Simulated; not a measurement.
**Ligand exchange: C2H3F + SnH3(SH) → C2H4S + SnH3F**

Species: C2H3F `C=CF`, singlet; SnH3(SH), singlet; C2H4S `C=CS`, singlet; SnH3F `[F][SnH3]`, singlet. The partners trade F for SH: C–F and Sn–SH bonds give way to C–SH and Sn–F.

Shapes, held fixed at every level: PBE0-D4/def2-TZVP. Flexible molecules stand in one conformer, not always the lowest. Programs: an electronic-structure code. Electronic energies: no zero-point or thermal term.

| level | kind | ΔE (kJ/mol) | less CCSD(T)/def2-TZVPP | core time (sum over the molecules) |
| --- | --- | --- | --- | --- |
| HF/def2-TZVPP | Hartree–Fock | -15.6 | +5.8 | – |
| B3LYP-D4/def2-TZVPP | global hybrid | -24.3 | -2.9 | 11 s |
| PBE0-D4/def2-TZVPP | global hybrid | -18.1 | +3.3 | 8.5 s |
| wB97M-V/def2-TZVPP | range-separated hybrid | -20.8 | +0.6 | 31 s |
| B2PLYP/def2-TZVPP | double hybrid | -26.2 | -4.8 | 15 s |
| CCSD/def2-TZVPP | coupled cluster or CI | -20.1 | +1.3 | – |
| CCSD(T)/def2-TZVPP | coupled cluster or CI | -21.4 | 0.0 | 70 s |

The highest level, CCSD(T)/def2-TZVPP, gives ΔE = -21.4 kJ/mol; the levels span -26.2 to -15.6. The column of differences is taken from that level and isn't an error. No measured value is set beside it here. For atoms past krypton def2 sets carry core potentials with scalar relativity. Outer-core shells of Sn are correlated, in sets that cover them unevenly. Core time is wall time times threads, on shared x86 and Arm servers, and rough.

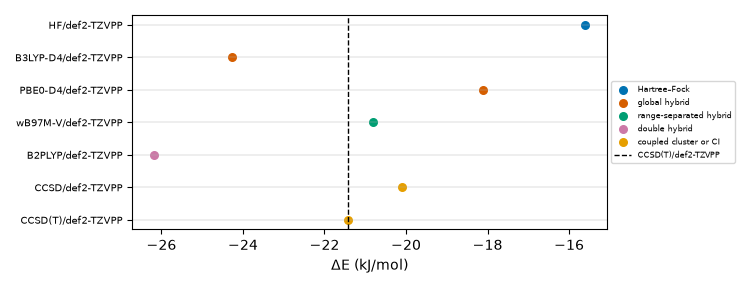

The values of the table, level by level.

Run times: 23 timed runs behind this (inputs of 5 to 7 atoms) took 0.85 to 30 s of wall time each (median 2.2 s), on 2 threads of AMD EPYC 7R13 (where recorded). Among them: PBE0-D4/def2-TZVPP single point (4 runs, 5 to 7 atoms), 0.85 to 1.4 s each; PBE0-D4/def2-TZVP vibrational analysis (3 runs, 5 to 6 atoms), 22 to 30 s each. Each time covers all that its run computed. Some hosts were shared with other jobs. The program was a development build.
